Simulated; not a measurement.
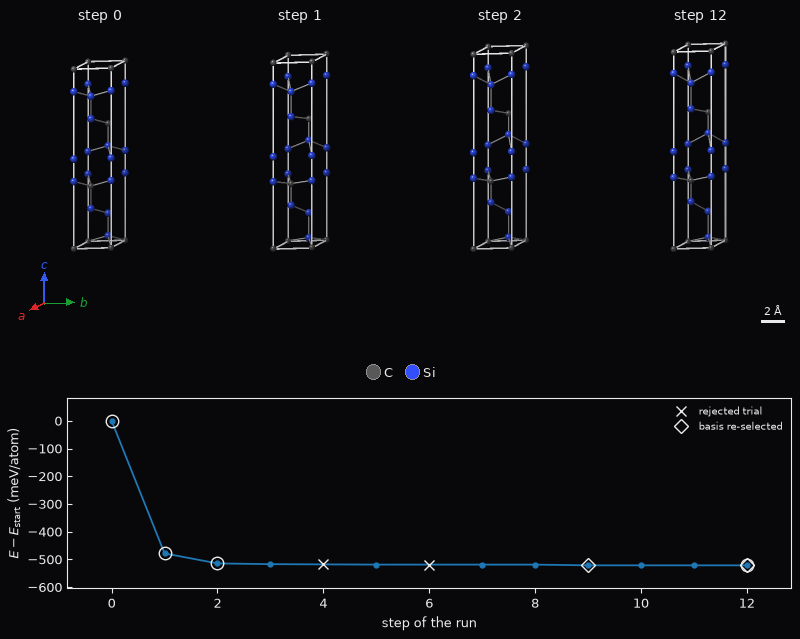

Frames of a relaxation of solid Si3C (a generated structure, set up in R3m), marked on the history of the run. The picture is a ball-and-stick view of the conventional cell (3 times the calculation's cell), seen slightly off an axis. Lengths and directions refer to the drawn axes.

These are results of DFT, PBE, plane waves, PAW, not measurements. Set-up: plane-wave cutoff 420 eV; k-point mesh 8 × 8 × 8; occupations fermi dirac; smearing width 0.02 eV; no spin polarisation; cell and atoms relaxed; force threshold 0.005 eV/Å.

What happens along the run?

Over 8 accepted moves (12 points after the start) the energy falls by 521 meV per atom. Largest force component: 6.6 eV/Å at the start, 0.0035 eV/Å at the end. Pressure: 33.60 GPa at the start and 0.00 GPa at the end. The line search rejected the trial steps at points 4, 6 of the run, counted from 0. At 2 points the geometry stayed and the basis and grid were re-selected for the new cell (energy shift of 2.6 meV per atom at most each time). The largest move relative to the cell is that of a Si atom, 0.31 Å along +c. Largest moves by element: Si 0.31 Å, C 0.01 Å. Cell: a = b 3.339 → 3.362 Å (+0.7 %), c 16.360 → 17.922 Å (+9.5 %). Volume +11.0 %. Near-neighbour distances that change, for instance: Si–Si 2.045 → 2.354 Å, Si–Si 2.045 → 2.255 Å, C–Si 2.045 → 1.917 Å, C–Si 2.045 → 2.019 Å. Bond angles that change, for instance: Si–Si–Si 109.5° → 96.4°, Si–Si–Si 109.5° → 120.6°, C–Si–Si 109.5° → 120.6°. The space group stays R3m (No. 160). Energy changes below include the shifts from bases selected anew. From step 0 to 1: Si atoms move most (0.20 Å), volume +11.2 %, energy −478 meV per atom. From step 1 to 2: a Si atom moves most (0.08 Å), volume +2.0 %, energy −36.1 meV per atom. From step 2 to 12: a Si atom moves most (0.02 Å), volume −2.1 %, energy −7.0 meV per atom.

```tsv
step	E − E(0), meV/atom	largest force component, eV/Å	pressure, GPa	volume, Å³/atom	note
0	0.00	6.5778	33.60	13.167	
1	-478.11	1.2751	3.76	14.638	
2	-514.23	0.2892	-1.61	14.926	
3	-516.92	0.0302	-0.54	14.753	
4	-516.75	0.3983	0.91	14.452	rejected
5	-518.50	0.0809	-0.16	14.624	
6	-518.42	0.1278	0.01	14.580	rejected
7	-518.58	0.0061	-0.04	14.601	
8	-518.59	0.0020	-0.01	14.597	
9	-521.20	0.0055	0.22	14.597	same geometry, new basis
10	-521.18	0.0186	-0.14	14.633	
11	-521.21	0.0035	0.00	14.617	
12	-521.23	0.0035	0.00	14.617	same geometry, new basis
```

Cost: the PBE relaxation behind this (4 atoms in its input) took 51 s of wall time on 2 threads of AMD EPYC 7R43 (Zen 3), with a peak memory of 0.42 GiB. Command: `dft run input.yaml --threads 2 --pin off --max-ram 2211MiB --backend cpu --events-out ev --progress --plain --runs-dir out`. The host was shared, so the time is rough. The program was a development build.
